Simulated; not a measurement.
**AlH$_{3}$NO (SMILES [NH2][Al][OH]) (doublet): density, localisation and related maps**

```xyz
6

Al   -1.6720    0.3021   -2.9431
N    -1.4848   -0.1318   -1.2283
O    -3.1522    1.0824   -3.3477
H    -0.6809   -0.5935   -0.8223
H    -2.1844    0.0554   -0.5170
H    -3.3788    1.3683   -4.2364
```

Geometry: PBE0-D3(BJ)/pcseg-1.

Theory: isolated molecule in a Gaussian basis; Kohn-Sham density functional theory, functional PBE0.

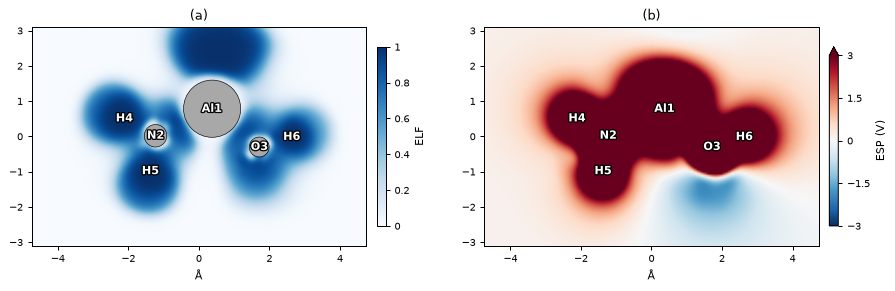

Figure 1. (a) ELF; (b) electrostatic potential on the molecular plane. Grey discs cover the atomic cores in the ELF map.

> Interpret the plot.

Atoms in the plane: Al, N, O and H.
Al–O (1.72 Å): the ELF peaks at about 0.90 in the valence shell of O, 0.6 Å from its nucleus, and is about 0.50 at the midpoint.
Al–N (1.78 Å): the ELF peaks at about 0.90 in the valence shell of N, 0.7 Å from its nucleus, and is about 0.65 at the midpoint.
O–H (0.96 Å): the ELF climbs to about 1 towards the hydrogen, as it does in any bond to H: a covalent bond by its length.
N–H (1.01 Å): the ELF climbs to about 1 towards the hydrogen: an ordinary covalent bond to hydrogen.
The ELF also peaks beside O3, away from the bonds: non-bonding electrons, paired or unpaired.
In this plane, outside the dense part of the molecule, the potential is most negative (−1.9 V) near O3.

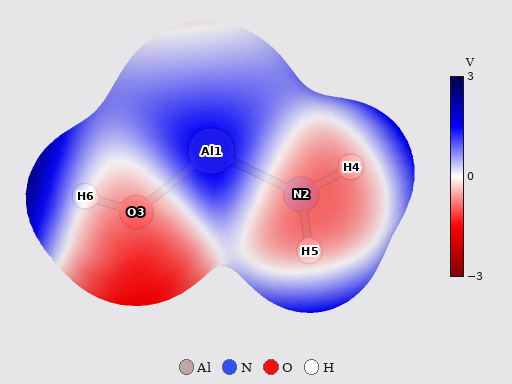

Figure 2. The electrostatic potential painted on the density surface at 0.002 e/bohr³, seen across its widest extent; red is negative and blue positive.

> Which sites attract a positive test charge, and which a negative one?

A positive charge is drawn to the negative regions and a negative charge to the positive ones. The most negative region (about −1.5 V) lies over O3, the most positive (about +2.3 V) over H6. O3 is a likely acceptor of a hydrogen bond.

> What dipole moment does the calculation give?

Its dipole moment is 0.86 D.

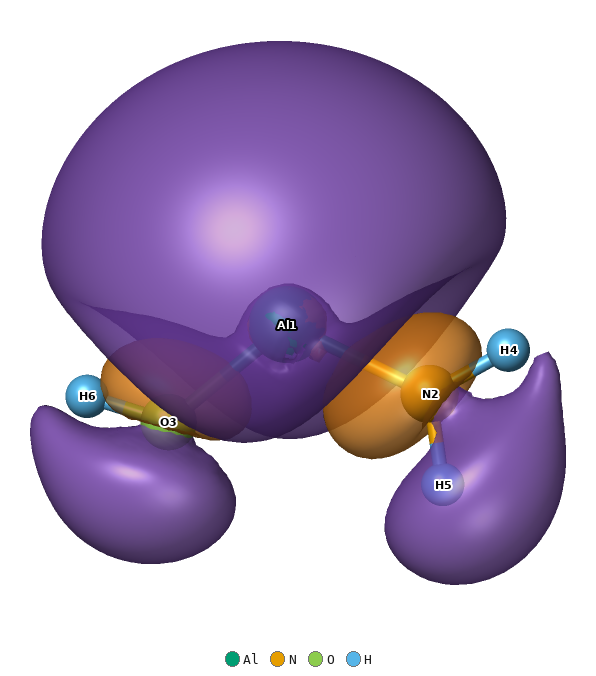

Figure 3. The LUMO (β) at ±0.04 Å⁻³ᐟ² (orange and purple are the two phases), seen at a tilt.

> Where does this orbital lie, and at what energy?

It lies mainly on Al1 (about 80 %), O3 (about 10 %) and N2 (about 5 %); it is symmetric in the molecular plane (an in-plane orbital: σ, lone-pair or in-plane π type). Its energy is −2.32 eV.

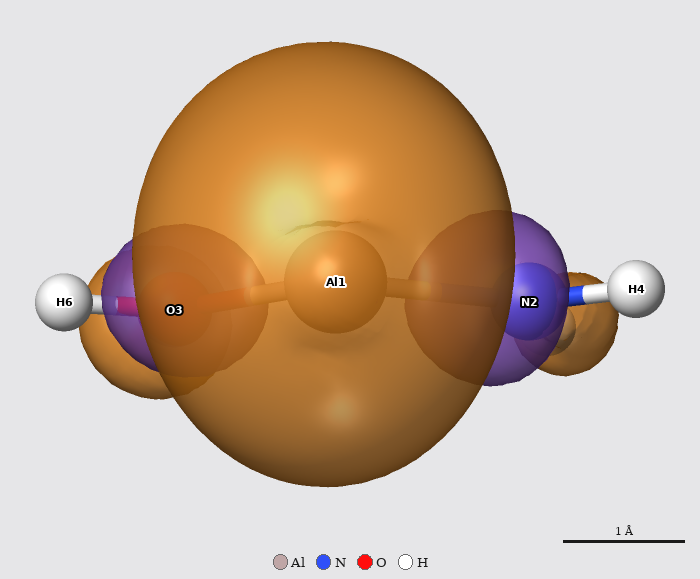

Figure 4. One frontier orbital at ±0.1 Å⁻³ᐟ² (orange and purple are the two phases), seen from one side.

> Which orbital is it: HOMO (α) or LUMO (α)?

The HOMO (α), at −5.80 eV. It lies mainly on Al1 (about 80 %), O3 (about 10 %) and N2 (about 5 %); it is symmetric in the molecular plane (an in-plane orbital: σ, lone-pair or in-plane π type).

The run behind this (6 atoms in its input) took 3.6 s of wall time on one thread of Intel Xeon 6975P-C (Granite Rapids). The command was `dft run input.yaml --threads 1 --pin off --max-ram 2610MiB --events-out events.jsonl --progress --plain --runs-dir runs`. The host was shared with other jobs. The program was a development build.
